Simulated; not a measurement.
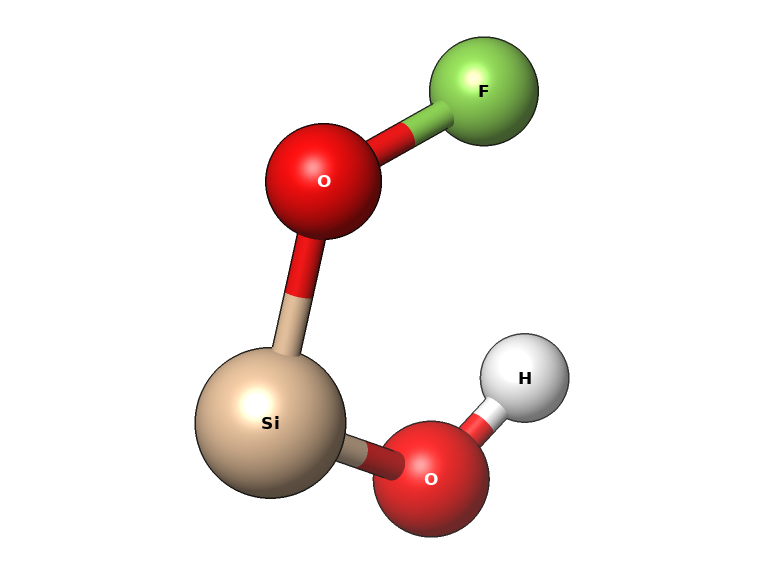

Ball-and-stick drawing of a structure. Every bond is drawn as one stick, whatever its order.

The computed structure is the end point of a PBE0-D4/def2-TZVP optimisation. No frequency run is at hand to confirm it as a minimum.

Count the atoms of each element.

Answer. FHO₂Si, 5 atoms: 1 fluorine, 1 hydrogen, 2 oxygen and 1 silicon.

How many atoms are distinct by symmetry?

Answer. 5: 1 O, 1 Si, 1 O, 1 F, 1 H.

Give the symmetry (Schoenflies symbol).

Answer. Cs.

The parts below concern this one geometry. Atoms keep their numbers from picture to picture.

Shape

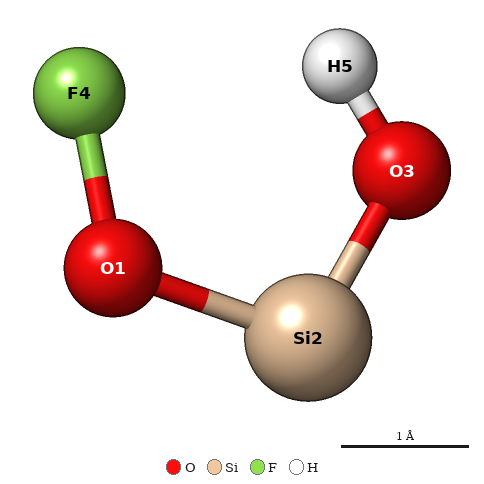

Numbered structure. No frequency run is at hand to confirm it as a minimum.

Which atoms are bonded, and how long are the bonds?

```
  bond  length (Å)
O1–Si2       1.696
 O1–F4       1.433
Si2–O3       1.630
 O3–H5       0.964
```

Electronic properties

No frequency run is at hand to confirm it as a minimum. Level of theory: RKS PBE0-D4/def2-TZVPP.

Computed properties:

- HOMO energy (Kohn–Sham orbital): −8.11 eV
- LUMO energy (Kohn–Sham orbital): −2.11 eV
- HOMO–LUMO gap: 6.00 eV

Dipole moment

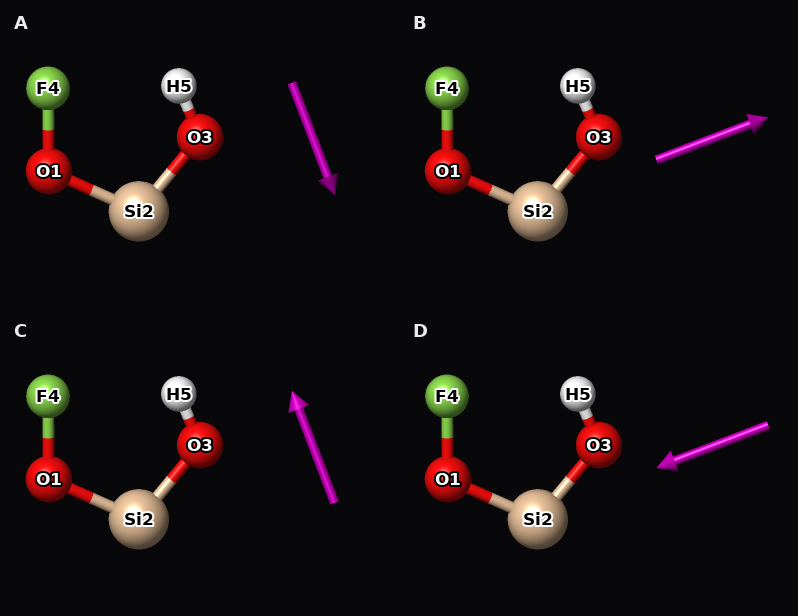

The same molecule four times, each with an arrow. No frequency run is at hand to confirm it as a minimum. Method: RKS PBE0-D4/def2-TZVP.

Which arrow points along the dipole moment, from the negative to the positive end?

Answer. B. The dipole moment is 0.94 D; it points from the side of O1 to the side of O3, H5 (the outermost atoms at the two ends).

Charges

The questions are on Mulliken charges. No frequency run is at hand to confirm it as a minimum. Level of theory: RKS PBE0-D4/def2-TZVP.

Which atom carries the highest charge (most positive or least negative)?

Answer. Si2 (0.45 e).

And the lowest?

Answer. O3 (−0.47 e).

List the Mulliken charges.

```json
{"atom": "O1", "value (e)": "−0.16"}
{"atom": "Si2", "value (e)": "0.45"}
{"atom": "O3", "value (e)": "−0.47"}
{"atom": "F4", "value (e)": "−0.15"}
{"atom": "H5", "value (e)": "0.33"}
```

Mulliken values depend strongly on the basis set and can even reverse the polarity of a bond.

Wall-clock times with 5 atoms in the input: PBE0-D4/def2-TZVPP, 1.8 s; PBE0-D4/def2-TZVP, 18 s. They ran on 2 threads of Intel Xeon Platinum 8259CL. Launch command: `dft run in.yaml --threads 2 --pin off --events-out ev --progress --plain --max-ram 4352MiB`. The times give a sense of scale, and aren't a controlled comparison. The hosts were shared, so the times are rough. The program was a development build.
